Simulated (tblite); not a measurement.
## CH$_{7}$ClNOSi$_{2}$: geometry relaxation

System: CH$_{7}$ClNOSi$_{2}$, multiplicity 2, SMILES [NH][Si](O)(Cl)C[SiH3].
Method: GFN2-xTB geometry optimisation, gas phase (tblite 0.8.0).

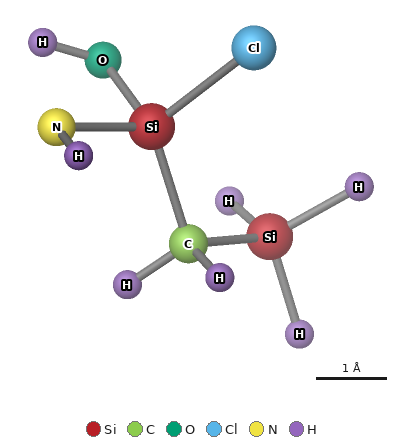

Fig. 1: The input geometry (ball-and-stick view, seen at a tilt).

**Input**
```
{"job": {"kind": "relax", "xc": "GFN2-xTB", "basis": "xTB"}, "charge": 0, "multiplicity": 2}
Si    -0.974294     0.262988     0.301046
C      0.330899    -0.758109    -0.459388
Si     1.955313    -0.087205     0.015429
O     -0.996143     1.897970    -0.016528
Cl    -1.069673     0.101879     2.322962
N     -2.562086    -0.094722    -0.357029
H      0.221318    -1.793057    -0.141868
H      0.210425    -0.741753    -1.545585
H      3.001480    -0.964925    -0.611828
H      2.246826    -0.157313     1.496521
H      2.261389     1.282254    -0.515845
H     -1.853602     2.101420    -0.400726
H     -2.791898    -1.046838    -0.088401
```

The first line tells a small driver script what to run in tblite; the rest is the geometry in Å.

Run on 1 CPU thread, shared host.

Launch command:
```bash
OMP_NUM_THREADS=1 python <driver script> task.json out
```

**The program's output**
```
step      E/eV     max force
  0    -563.20161    4.100
  1    -563.54066    1.258
  2    -563.62216    0.758
  3    -563.66761    0.806
  4    -563.72741    0.693
  5    -563.76954    0.709
  6    -563.80876    0.523
  7    -563.83336    0.443
  8    -563.84962    0.285
  9    -563.86142    0.302
 10    -563.87131    0.232
 11    -563.87778    0.197
 12    -563.88185    0.172
 13    -563.88570    0.157
 14    -563.88931    0.195
 15    -563.89206    0.218
 16    -563.89409    0.143
 17    -563.89543    0.101
 18    -563.89634    0.099
 19    -563.89731    0.140
 20    -563.89845    0.151
 21    -563.89962    0.105
 22    -563.90083    0.104
 23    -563.90207    0.110
 24    -563.90322    0.132
 25    -563.90412    0.096
 26    -563.90469    0.059
 27    -563.90519    0.058
 28    -563.90584    0.096
 29    -563.90662    0.111
 30    -563.90732    0.077
 31    -563.90780    0.056
 32    -563.90819    0.049
 33    -563.90869    0.070
 34    -563.90941    0.091
 35    -563.91029    0.106
 36    -563.91119    0.110
 37    -563.91205    0.102
 38    -563.91263    0.107
 39    -563.91305    0.086
 40    -563.91345    0.059
 41    -563.91383    0.055
 42    -563.91405    0.050
 43    -563.91434    0.047
 44    -563.91451    0.037
 45    -563.91471    0.051
 46    -563.91505    0.064
 47    -563.91548    0.081
 48    -563.91586    0.106
 49    -563.91616    0.032
 50    -563.91630    0.023
 51    -563.91636    0.024
 52    -563.91655    0.037
 53    -563.91671    0.034
 54    -563.91682    0.023
 55    -563.91688    0.023
 56    -563.91695    0.025
 57    -563.91704    0.029
 58    -563.91713    0.027
 59    -563.91718    0.017
 60    -563.91720    0.014
 61    -563.91723    0.013
 62    -563.91728    0.018
 63    -563.91736    0.028
 64    -563.91744    0.022
 65    -563.91749    0.022
 66    -563.91752    0.014
 67    -563.91756    0.015
 68    -563.91763    0.022
 69    -563.91773    0.024
 70    -563.91781    0.018
 71    -563.91785    0.013
 72    -563.91787    0.013
 73    -563.91790    0.015
 74    -563.91795    0.020
 75    -563.91804    0.022
 76    -563.91811    0.013
 77    -563.91814    0.016
 78    -563.91816    0.017
 79    -563.91818    0.020
 80    -563.91823    0.025
 81    -563.91829    0.016
 82    -563.91835    0.016
 83    -563.91838    0.015
 84    -563.91840    0.017
 85    -563.91842    0.018
 86    -563.91846    0.012
 87    -563.91849    0.010
 88    -563.91851    0.011
 89    -563.91852    0.013
 90    -563.91854    0.012
 91    -563.91855    0.008
 92    -563.91856    0.006
```

**Trajectory as extended XYZ (Å, eV, eV/Å), 17 of the 32 frames kept, from step=0 to step=92**
```
13
Properties=species:S:1:pos:R:3:forces:R:3 step=0 energy=-563.20161
Si   -0.9743    0.2630    0.3010   -3.4800   2.1690   0.0100
C     0.3309   -0.7581   -0.4594   -0.2930  -1.3190  -1.1790
Si    1.9553   -0.0872    0.0154    3.0720   0.8780   0.7110
O    -0.9961    1.8980   -0.0165    0.3070  -0.8510   0.0270
Cl   -1.0697    0.1019    2.3230    0.2420  -0.1310   0.1110
N    -2.5621   -0.0947   -0.3570    1.5490  -0.8030   0.8590
H     0.2213   -1.7931   -0.1419   -0.0070  -0.0330  -0.0170
H     0.2104   -0.7418   -1.5456   -0.0100  -0.0380   0.1320
H     3.0015   -0.9649   -0.6118   -0.4000   0.1530   0.1230
H     2.2468   -0.1573    1.4965   -0.3250   0.0880  -0.7120
H     2.2614    1.2823   -0.5158   -0.3500  -0.5390   0.2770
H    -1.8536    2.1014   -0.4007    0.2870   0.3100   0.0190
H    -2.7919   -1.0468   -0.0884   -0.5940   0.1180  -0.3600
13
Properties=species:S:1:pos:R:3:forces:R:3 step=6 energy=-563.80876
Si   -1.1246    0.3284    0.3490    0.0180  -0.3210  -0.3310
C     0.3453   -0.7309   -0.4514   -0.2460   0.0350   0.0250
Si    2.0841   -0.0727    0.0271   -0.4210  -0.0740  -0.0660
O    -0.9563    1.9087   -0.0473   -0.2230  -0.4640   0.0950
Cl   -0.9879    0.0843    2.3692    0.1700   0.0800  -0.0750
N    -2.5309   -0.2392   -0.3640    0.1570  -0.1130   0.0490
H     0.2118   -1.7720   -0.1447    0.0240   0.2170   0.1380
H     0.2043   -0.7445   -1.5352   -0.0010   0.2200   0.1960
H     3.0125   -0.9980   -0.6322    0.0380  -0.0090  -0.0060
H     2.2187   -0.1383    1.4780    0.0720   0.0130   0.0350
H     2.2262    1.2808   -0.4933    0.0570   0.0500   0.0010
H    -1.7809    2.2298   -0.4172    0.2740   0.2370  -0.0260
H    -2.9424   -1.1338   -0.1393    0.0810   0.1300  -0.0370
13
Properties=species:S:1:pos:R:3:forces:R:3 step=12 energy=-563.88185
Si   -1.1575    0.2798    0.3416   -0.1000   0.0500  -0.0630
C     0.3211   -0.7114   -0.4356    0.0450  -0.0710  -0.0290
Si    2.0587   -0.0717    0.0252   -0.1600   0.0250  -0.0050
O    -0.9636    1.8455   -0.0388    0.1460   0.0780   0.0460
Cl   -0.9156    0.0989    2.3522    0.0510   0.0120   0.0440
N    -2.5298   -0.3081   -0.3947   -0.0660  -0.0120  -0.0770
H     0.2059   -1.7424   -0.1075   -0.0020  -0.0090  -0.0670
H     0.1883   -0.6933   -1.5149   -0.0510  -0.0240   0.0580
H     2.9979   -0.9941   -0.6296   -0.0410  -0.0030  -0.0150
H     2.2272   -0.1299    1.4689    0.0520  -0.0050   0.1230
H     2.2273    1.2808   -0.4835    0.0350   0.0990  -0.0420
H    -1.6941    2.3197   -0.4287    0.0490  -0.0770   0.0000
H    -2.9858   -1.1713   -0.1560    0.0420  -0.0630   0.0270
13
Properties=species:S:1:pos:R:3:forces:R:3 step=18 energy=-563.89634
Si   -1.1843    0.2766    0.3321    0.0250  -0.0100   0.0950
C     0.3053   -0.7169   -0.4327    0.0700  -0.0210  -0.0260
Si    2.0318   -0.0516    0.0387   -0.0060  -0.0060  -0.0160
O    -0.9307    1.8403   -0.0228   -0.0030   0.0050  -0.0160
Cl   -0.8857    0.1077    2.3439   -0.0190  -0.0130  -0.0110
N    -2.5420   -0.3235   -0.4201    0.0350   0.0060   0.0300
H     0.2006   -1.7517   -0.1157   -0.0210   0.0050  -0.0220
H     0.1662   -0.6901   -1.5092   -0.0070  -0.0270  -0.0100
H     2.9644   -0.9819   -0.6268   -0.0780   0.0280   0.0060
H     2.2420   -0.1265    1.4831   -0.0250   0.0320  -0.0170
H     2.2339    1.2969   -0.4872   -0.0420  -0.0130   0.0340
H    -1.6482    2.3165   -0.4322    0.0480   0.0170  -0.0300
H    -2.9733   -1.1932   -0.1523    0.0210  -0.0030  -0.0160
13
Properties=species:S:1:pos:R:3:forces:R:3 step=24 energy=-563.90322
Si   -1.1764    0.2744    0.3506    0.0230  -0.0040  -0.0090
C     0.3016   -0.7276   -0.4416   -0.1250   0.0200   0.0350
Si    2.0052   -0.0378    0.0452    0.0700  -0.0050  -0.0060
O    -0.9049    1.8331   -0.0142    0.0120   0.0210   0.0210
Cl   -0.8778    0.1023    2.3563    0.0000  -0.0020   0.0090
N    -2.5230   -0.3290   -0.4129   -0.0140   0.0050  -0.0190
H     0.1895   -1.7617   -0.1322    0.0180  -0.0460   0.0460
H     0.1517   -0.7024   -1.5155    0.0120   0.0410  -0.0360
H     2.9142   -0.9731   -0.6340    0.0430  -0.0140  -0.0190
H     2.2331   -0.1028    1.4873   -0.0420   0.0080  -0.0180
H     2.2086    1.3121   -0.4712   -0.0470   0.0150   0.0060
H    -1.5935    2.3209   -0.4582    0.0360  -0.0360  -0.0120
H    -2.9483   -1.2059   -0.1609    0.0150  -0.0040   0.0030
13
Properties=species:S:1:pos:R:3:forces:R:3 step=30 energy=-563.90732
Si   -1.1739    0.2759    0.3641    0.0000  -0.0040  -0.0450
C     0.2867   -0.7337   -0.4390    0.0750  -0.0120  -0.0110
Si    1.9967   -0.0384    0.0372   -0.0390   0.0160   0.0160
O    -0.8822    1.8330    0.0065   -0.0320   0.0010   0.0240
Cl   -0.8761    0.0984    2.3637    0.0010  -0.0040   0.0530
N    -2.5138   -0.3267   -0.4133    0.0030   0.0060   0.0010
H     0.1873   -1.7714   -0.1303   -0.0200   0.0250  -0.0130
H     0.1452   -0.6967   -1.5156   -0.0340  -0.0180   0.0330
H     2.9063   -0.9709   -0.6463    0.0310   0.0260   0.0020
H     2.2070   -0.0870    1.4816    0.0020  -0.0300  -0.0030
H     2.1682    1.3237   -0.4599   -0.0110  -0.0140  -0.0320
H    -1.5465    2.3085   -0.4846    0.0280  -0.0050  -0.0200
H    -2.9249   -1.2121   -0.1654   -0.0050   0.0130  -0.0070
13
Properties=species:S:1:pos:R:3:forces:R:3 step=36 energy=-563.91119
Si   -1.1684    0.2718    0.3760   -0.0490   0.0400   0.0900
C     0.2860   -0.7407   -0.4355   -0.0450  -0.0230  -0.0190
Si    1.9892   -0.0327    0.0343   -0.0510  -0.0170  -0.0230
O    -0.8765    1.8352    0.0496   -0.0360   0.0270  -0.0080
Cl   -0.8756    0.0932    2.3822   -0.0090  -0.0080  -0.0640
N    -2.5041   -0.3206   -0.4174    0.0370  -0.0080   0.0310
H     0.1758   -1.7768   -0.1304    0.0290  -0.0160   0.0230
H     0.1187   -0.7023   -1.5070    0.0340  -0.0060  -0.0270
H     2.9204   -0.9405   -0.6518    0.0250   0.0160   0.0000
H     2.1831   -0.0944    1.4784    0.0360  -0.0030   0.0220
H     2.1189    1.3288   -0.4743    0.0230   0.0120  -0.0080
H    -1.4799    2.2929   -0.5299    0.0340  -0.0260   0.0060
H    -2.9077   -1.2112   -0.1753   -0.0280   0.0120  -0.0230
13
Properties=species:S:1:pos:R:3:forces:R:3 step=42 energy=-563.91405
Si   -1.1728    0.2753    0.3944    0.0160  -0.0190   0.0120
C     0.2753   -0.7475   -0.4351   -0.0300   0.0140   0.0140
Si    1.9738   -0.0303    0.0306    0.0470   0.0000  -0.0100
O    -0.8798    1.8408    0.0819   -0.0380   0.0300  -0.0110
Cl   -0.8734    0.0873    2.3905   -0.0020  -0.0050  -0.0020
N    -2.4935   -0.3205   -0.4172   -0.0230   0.0110  -0.0150
H     0.1732   -1.7828   -0.1251    0.0000  -0.0100   0.0110
H     0.1069   -0.7093   -1.5063    0.0080  -0.0150  -0.0120
H     2.9321   -0.9129   -0.6538   -0.0210   0.0060  -0.0010
H     2.1782   -0.0995    1.4748    0.0170   0.0150  -0.0110
H     2.0932    1.3313   -0.4841    0.0110   0.0030   0.0180
H    -1.4268    2.2805   -0.5637    0.0290  -0.0280   0.0130
H    -2.9063   -1.2098   -0.1883   -0.0150  -0.0010  -0.0060
13
Properties=species:S:1:pos:R:3:forces:R:3 step=48 energy=-563.91586
Si   -1.1811    0.2693    0.4033   -0.0210   0.0310  -0.0400
C     0.2696   -0.7479   -0.4291    0.0600  -0.0160  -0.0100
Si    1.9763   -0.0270    0.0235   -0.0580   0.0140   0.0280
O    -0.9061    1.8441    0.1162    0.0530  -0.0580   0.0720
Cl   -0.8724    0.0779    2.3950   -0.0100  -0.0160   0.0020
N    -2.5016   -0.3124   -0.4227    0.0230  -0.0080   0.0270
H     0.1715   -1.7824   -0.1103    0.0140   0.0250   0.0120
H     0.1072   -0.7273   -1.5034   -0.0160   0.0160   0.0380
H     2.9306   -0.9036   -0.6671    0.0040  -0.0220  -0.0320
H     2.1979   -0.0878    1.4651    0.0030  -0.0080   0.0030
H     2.0941    1.3410   -0.4742   -0.0020   0.0000  -0.0150
H    -1.3847    2.2604   -0.5922   -0.0450   0.0330  -0.0710
H    -2.9215   -1.2017   -0.2053   -0.0040   0.0090  -0.0130
13
Properties=species:S:1:pos:R:3:forces:R:3 step=51 energy=-563.91636
Si   -1.1820    0.2694    0.4032    0.0150  -0.0020   0.0030
C     0.2716   -0.7490   -0.4288   -0.0120   0.0100   0.0150
Si    1.9733   -0.0252    0.0247    0.0150   0.0000   0.0000
O    -0.9043    1.8430    0.1192    0.0020   0.0180  -0.0160
Cl   -0.8716    0.0766    2.3955   -0.0120  -0.0140  -0.0090
N    -2.5003   -0.3135   -0.4226   -0.0010  -0.0020   0.0000
H     0.1712   -1.7820   -0.1091    0.0180   0.0000   0.0150
H     0.1038   -0.7264   -1.5012   -0.0040   0.0090   0.0050
H     2.9282   -0.9030   -0.6699   -0.0220   0.0090  -0.0060
H     2.1969   -0.0871    1.4658    0.0040  -0.0060   0.0030
H     2.0904    1.3427   -0.4749   -0.0030  -0.0070  -0.0090
H    -1.3767    2.2598   -0.5960    0.0070  -0.0100   0.0070
H    -2.9205   -1.2027   -0.2072   -0.0080  -0.0040  -0.0080
13
Properties=species:S:1:pos:R:3:forces:R:3 step=57 energy=-563.91704
Si   -1.1839    0.2692    0.4058   -0.0180   0.0050  -0.0090
C     0.2711   -0.7460   -0.4205    0.0210  -0.0060  -0.0010
Si    1.9753   -0.0216    0.0246   -0.0190   0.0070   0.0040
O    -0.9092    1.8451    0.1263    0.0100  -0.0270   0.0060
Cl   -0.8799    0.0637    2.3959   -0.0080  -0.0010   0.0160
N    -2.5020   -0.3101   -0.4240    0.0050   0.0030  -0.0050
H     0.1810   -1.7784   -0.0948   -0.0080   0.0060   0.0020
H     0.1017   -0.7287   -1.4930    0.0010  -0.0040   0.0120
H     2.9177   -0.8996   -0.6828    0.0100  -0.0100  -0.0110
H     2.2079   -0.0874    1.4644    0.0040  -0.0020  -0.0060
H     2.0902    1.3446   -0.4782    0.0000   0.0100  -0.0040
H    -1.3621    2.2507   -0.6072   -0.0060   0.0120  -0.0050
H    -2.9277   -1.1990   -0.2178    0.0090   0.0070   0.0010
13
Properties=species:S:1:pos:R:3:forces:R:3 step=63 energy=-563.91736
Si   -1.1865    0.2681    0.4067    0.0120  -0.0070   0.0130
C     0.2731   -0.7463   -0.4149   -0.0210   0.0010   0.0010
Si    1.9756   -0.0178    0.0224    0.0130  -0.0060  -0.0050
O    -0.9036    1.8412    0.1247   -0.0050   0.0230  -0.0150
Cl   -0.8910    0.0589    2.3993   -0.0070   0.0040  -0.0060
N    -2.5015   -0.3083   -0.4287   -0.0020  -0.0020  -0.0070
H     0.1812   -1.7774   -0.0864    0.0050  -0.0060   0.0050
H     0.1017   -0.7310   -1.4865   -0.0010  -0.0090  -0.0080
H     2.9123   -0.9004   -0.6910   -0.0030   0.0160   0.0040
H     2.2145   -0.0872    1.4608    0.0060   0.0040  -0.0010
H     2.0899    1.3495   -0.4799   -0.0020  -0.0090   0.0020
H    -1.3592    2.2506   -0.6060    0.0090  -0.0060   0.0220
H    -2.9263   -1.1973   -0.2218   -0.0040  -0.0030  -0.0030
13
Properties=species:S:1:pos:R:3:forces:R:3 step=69 energy=-563.91773
Si   -1.1877    0.2675    0.4117   -0.0080   0.0090  -0.0200
C     0.2702   -0.7502   -0.4072    0.0200  -0.0080   0.0010
Si    1.9754   -0.0163    0.0168   -0.0110   0.0030   0.0010
O    -0.8996    1.8412    0.1330    0.0030  -0.0190   0.0150
Cl   -0.9140    0.0544    2.4054    0.0060   0.0030   0.0010
N    -2.4966   -0.3047   -0.4376    0.0030   0.0020   0.0030
H     0.1831   -1.7786   -0.0686    0.0010  -0.0020   0.0010
H     0.0967   -0.7462   -1.4791   -0.0020  -0.0050   0.0090
H     2.9148   -0.8868   -0.7048    0.0030  -0.0110  -0.0090
H     2.2290   -0.0860    1.4527   -0.0050   0.0020   0.0030
H     2.0829    1.3513   -0.4844   -0.0080   0.0070  -0.0010
H    -1.3454    2.2480   -0.6042   -0.0050   0.0140  -0.0030
H    -2.9290   -1.1912   -0.2348    0.0030   0.0040  -0.0030
13
Properties=species:S:1:pos:R:3:forces:R:3 step=75 energy=-563.91804
Si   -1.1886    0.2660    0.4102    0.0070  -0.0080   0.0120
C     0.2714   -0.7575   -0.3995   -0.0140   0.0030  -0.0030
Si    1.9736   -0.0129    0.0124    0.0040  -0.0020   0.0040
O    -0.8908    1.8382    0.1388   -0.0050   0.0180  -0.0120
Cl   -0.9257    0.0546    2.4065    0.0060  -0.0040  -0.0060
N    -2.4931   -0.3033   -0.4468   -0.0050   0.0050  -0.0030
H     0.1857   -1.7837   -0.0540    0.0050   0.0030   0.0070
H     0.0931   -0.7606   -1.4702    0.0070  -0.0110  -0.0090
H     2.9100   -0.8813   -0.7182   -0.0040   0.0090   0.0060
H     2.2338   -0.0811    1.4475    0.0000  -0.0010  -0.0020
H     2.0690    1.3571   -0.4859   -0.0030  -0.0070  -0.0030
H    -1.3315    2.2566   -0.5956    0.0030  -0.0070   0.0130
H    -2.9270   -1.1895   -0.2463   -0.0010   0.0010  -0.0030
13
Properties=species:S:1:pos:R:3:forces:R:3 step=81 energy=-563.91829
Si   -1.1883    0.2653    0.4103   -0.0050   0.0080  -0.0080
C     0.2708   -0.7634   -0.3939    0.0080  -0.0020   0.0040
Si    1.9718   -0.0106    0.0089   -0.0010   0.0050  -0.0060
O    -0.8890    1.8393    0.1480    0.0110  -0.0100   0.0060
Cl   -0.9352    0.0486    2.4065    0.0100  -0.0090   0.0050
N    -2.4919   -0.2944   -0.4547    0.0010   0.0000  -0.0010
H     0.1915   -1.7846   -0.0322   -0.0080  -0.0020   0.0020
H     0.0947   -0.7845   -1.4650   -0.0050   0.0000   0.0060
H     2.9093   -0.8701   -0.7287    0.0050  -0.0070   0.0000
H     2.2423   -0.0799    1.4418   -0.0040   0.0030   0.0030
H     2.0567    1.3584   -0.4924   -0.0010   0.0080   0.0000
H    -1.3241    2.2591   -0.5881   -0.0080   0.0060  -0.0090
H    -2.9288   -1.1807   -0.2619   -0.0020   0.0000  -0.0040
13
Properties=species:S:1:pos:R:3:forces:R:3 step=87 energy=-563.91849
Si   -1.1886    0.2659    0.4077    0.0060  -0.0070   0.0030
C     0.2714   -0.7677   -0.3900   -0.0020  -0.0030   0.0000
Si    1.9707   -0.0076    0.0064   -0.0050  -0.0030   0.0010
O    -0.8804    1.8385    0.1474   -0.0050  -0.0050  -0.0030
Cl   -0.9305    0.0413    2.4041   -0.0020  -0.0030  -0.0070
N    -2.4913   -0.2905   -0.4605    0.0030   0.0060   0.0040
H     0.1906   -1.7853   -0.0184    0.0020   0.0000   0.0000
H     0.0945   -0.7990   -1.4606   -0.0050   0.0030   0.0040
H     2.9086   -0.8677   -0.7311    0.0020   0.0040   0.0030
H     2.2417   -0.0759    1.4397   -0.0010   0.0060  -0.0050
H     2.0486    1.3619   -0.4955    0.0040  -0.0040   0.0000
H    -1.3259    2.2660   -0.5784   -0.0010  -0.0010   0.0000
H    -2.9295   -1.1773   -0.2721    0.0030   0.0080   0.0000
13
Properties=species:S:1:pos:R:3:forces:R:3 step=92 energy=-563.91856
Si   -1.1876    0.2652    0.4079   -0.0010   0.0020   0.0000
C     0.2714   -0.7705   -0.3869    0.0020  -0.0030  -0.0020
Si    1.9702   -0.0071    0.0042    0.0000   0.0020   0.0000
O    -0.8793    1.8377    0.1488    0.0050   0.0020   0.0030
Cl   -0.9324    0.0354    2.4033   -0.0010  -0.0010   0.0050
N    -2.4906   -0.2851   -0.4634   -0.0020   0.0000  -0.0010
H     0.1918   -1.7860   -0.0097    0.0030  -0.0050  -0.0010
H     0.0921   -0.8070   -1.4567    0.0000   0.0010  -0.0040
H     2.9110   -0.8635   -0.7334   -0.0010  -0.0020   0.0000
H     2.2437   -0.0728    1.4369   -0.0010   0.0040   0.0030
H     2.0457    1.3621   -0.4981    0.0010   0.0020  -0.0030
H    -1.3259    2.2661   -0.5756   -0.0020   0.0000  -0.0010
H    -2.9302   -1.1717   -0.2785   -0.0030   0.0000  -0.0010
```

**Summary**

- outcome: converged
- total energy: −563.9186 eV
- wall time: 3.4 s
- peak memory: 0.17 GiB

Hardware: one thread of Arm Neoverse V2. The machine was shared with other jobs.
